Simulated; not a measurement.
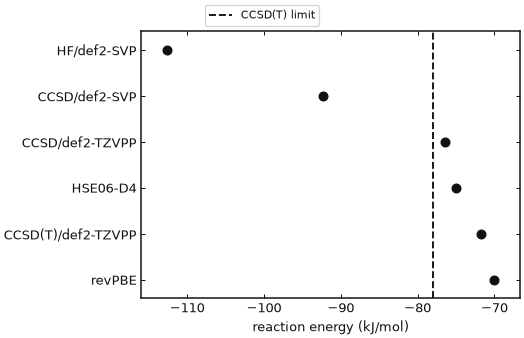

Electronic reaction energy of CH₃CdCl ([CH3][Cd][Cl]) + C₂H₇NS (CSCN) → CH₃CdClS (C[S][Cd][Cl]) + C₂H₇N (CCN) (SMILES in brackets) at several levels (functionals in def2-TZVPP unless a basis is named), isolated molecules at PBE0-D4 triple-zeta geometries, minima by their frequencies, no zero-point or thermal terms. The line is frozen-core CCSD(T) at the basis limit (MP2 extrapolated from triple and quadruple zeta, plus CCSD(T) less MP2 in a smaller set). No dispersion term is added to revPBE. The distance of HF/def2-SVP, CCSD/def2-SVP, CCSD/def2-TZVPP and CCSD(T)/def2-TZVPP to the limit includes basis error. Core potentials past Kr. The limit lies 6.2 kJ/mol from CCSD(T)/def2-TZVPP, so the line itself is uncertain by a part of that.

### What do zero-point energy and temperature add?

Zero-point change 5.7 kJ/mol; at 298.15 K and 1 bar the CCSD(T) limit plus thermal terms gives an enthalpy of reaction of −72.3 and a free energy of −76.1 kJ/mol (harmonic PBE0-D4 modes, ideal gas).

### Give the values.

```csv
level,kJ/mol,less CCSD(T) limit
HF/def2-SVP,−112.6,−34.6
CCSD/def2-SVP,−92.3,−14.2
CCSD/def2-TZVPP,−76.4,1.7
HSE06-D4,−75.0,3.0
CCSD(T)/def2-TZVPP,−71.8,6.2
revPBE,−70.0,8.0
CCSD(T) limit,−78.0,0.0
```

Note: outer-core shells are correlated without core-valence functions, which makes the correlated values less sure; one conformer of each flexible molecule.
